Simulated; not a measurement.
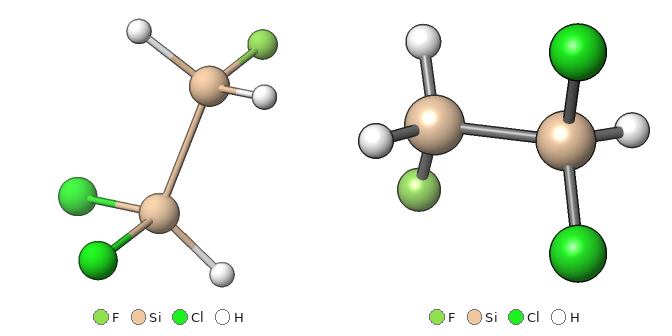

The same structure drawn twice, from different directions.

The geometry was computed by an optimisation with PBE-D4/def2-SVP. No frequency run is at hand to confirm it as a minimum.

### Count the atoms of each element.

Cl2FH3Si2, 8 atoms: 2 chlorine, 1 fluorine, 3 hydrogen and 2 silicon.

### Name functional groups in it.

Among them: Si–H bond.

### Write the SMILES.

F[SiH2][SiH](Cl)Cl

Timing: the calculation behind this (8 atoms in its input) took 6 s (wall time) on 4 threads of Intel Xeon at 2.6 GHz. The host was shared with other jobs. The program was a development build.
